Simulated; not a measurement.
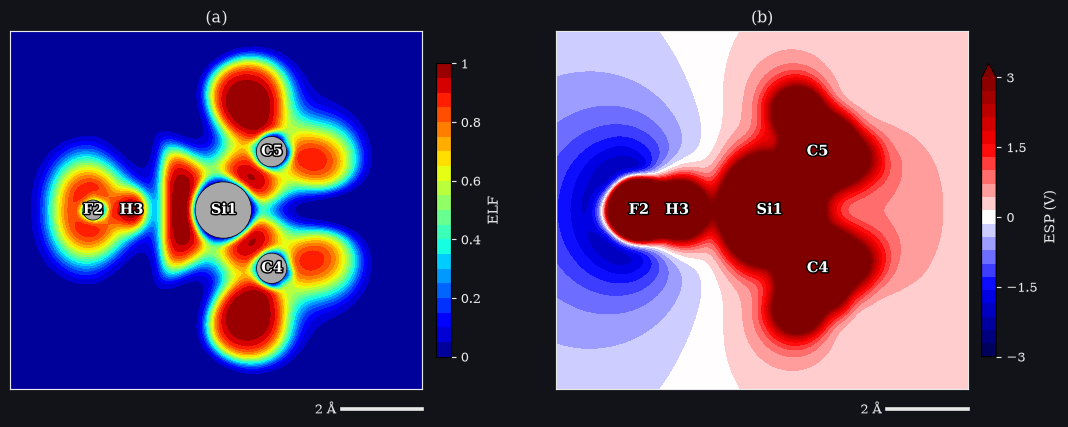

Figure. C2H6Si···HF. (a) electron localisation function; (b) molecular electrostatic potential on the plane of atoms C4, Si1 and C5. Grey discs cover the atomic cores in the ELF map.

The product side of a reaction path; geometry: PBE0-D4/def2-TZVP.

Level of theory: RKS PBE0-D4/def2-TZVPP.

```xyz
11

Si    0.2313    0.0467   -0.4512
F     1.6885    0.3394   -3.3296
H     1.2634    0.2544   -2.4887
C     0.1221    1.2740    0.9705
C    -0.7428   -1.3990    0.2559
H     0.8860    0.9541    1.6964
H     0.3640    2.2973    0.6805
H    -0.8359    1.2518    1.4986
H    -0.6114   -1.5371    1.3331
H    -0.5627   -2.3399   -0.2659
H    -1.8025   -1.1416    0.1003
```

Interpret the plot.

Answer.
- Atoms in the plane: Si, F, H and C.
- Si1···H3 (2.29 Å): the ELF dips to about 0.35 between them.
- C–Si (1.88 Å): the ELF peaks at about 0.95 between the atoms: a covalent bond.
- F–H (0.95 Å): the ELF climbs to about 1 towards the hydrogen, as it does in any bond to H; a covalent bond by its length.
- The ELF also peaks beside F2, away from the bonds: lone-pair regions.
- Outside the dense part of the complex the potential is most negative (−2.1 V) near F2.

Cost: a run of the PBE0-D4/def2-TZVPP calculation behind this (11 atoms in its input) took 2.2 s (wall time) on 4 threads of Arm Neoverse V1. The command was `dft run in.yaml --threads 4 --pin off --events-out ev --progress --plain --max-ram 9574MiB`. The host was shared, so the time is rough. The program was a development build.
